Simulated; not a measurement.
# Infrared lines of SiCl

A single layer of SiCl with a hexagonal cell, 4.9 Å from its lowest to its highest nuclei; a = 3.902 Å in the plane. Zone-centre modes computed with PBEsol by linear response (a plane-wave cutoff of 420 eV and 9 × 9 × 1 k-points). Each line is drawn with a width of 10 cm⁻¹, chosen for the plot; the lines are those of transverse modes.

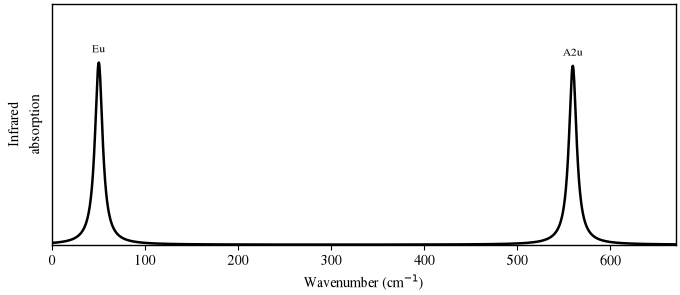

Of the 12 modes at the zone centre three are acoustic. The other 9 lie at six frequencies. The strongest infrared line is the Eu one at 50.6 cm⁻¹.

Measured cost: 46 s on 8 threads of Arm Neoverse V2, shared host (DFPT phonons, PBEsol, SiCl, 4 atoms, k-mesh 9×9×1, cutoff 420 eV).
